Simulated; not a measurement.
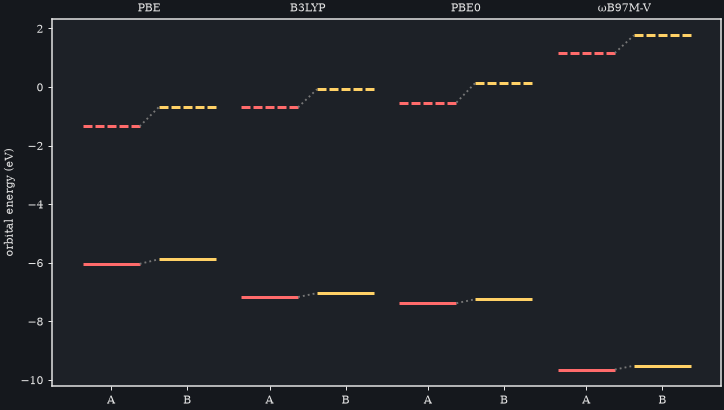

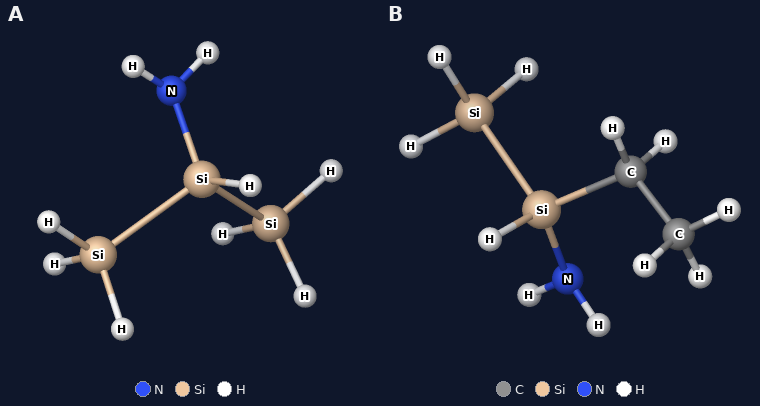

One change: A, Si₃NH₉ (SMILES N[SiH]([SiH3])[SiH3]), becomes B, C₂H₁₁NSi₂ (SMILES CC[Si@H](N)[SiH3]). SiH₃ on Si is replaced by C₂H₅. HOMO (solid) and LUMO (dashed) computed in def2-TZVPP at PBE0-D4/def2-TZVP geometries, both minima by their frequencies, gas phase. Empty levels above zero depend strongly on the basis.

> What does the change do to HOMO and LUMO?

PBE: the HOMO rises by 0.16 eV, the LUMO rises by 0.65 eV, and the separation goes from 4.70 to 5.19 eV. B3LYP: the HOMO rises by 0.13 eV, the LUMO rises by 0.62 eV, and the separation goes from 6.48 to 6.96 eV. PBE0: the HOMO rises by 0.14 eV, the LUMO rises by 0.67 eV, and the separation goes from 6.85 to 7.39 eV. ωB97M-V: the HOMO rises by 0.13 eV, the LUMO rises by 0.60 eV, and the separation goes from 10.81 to 11.28 eV.

> Do the functionals agree on the effect?

They agree on the direction for both levels; the HOMO shift lies between 0.13 and 0.16 eV and the LUMO shift between 0.60 and 0.67 eV, while the separations themselves differ by up to 6.1 eV between functionals.

Note: one conformer of each flexible molecule.
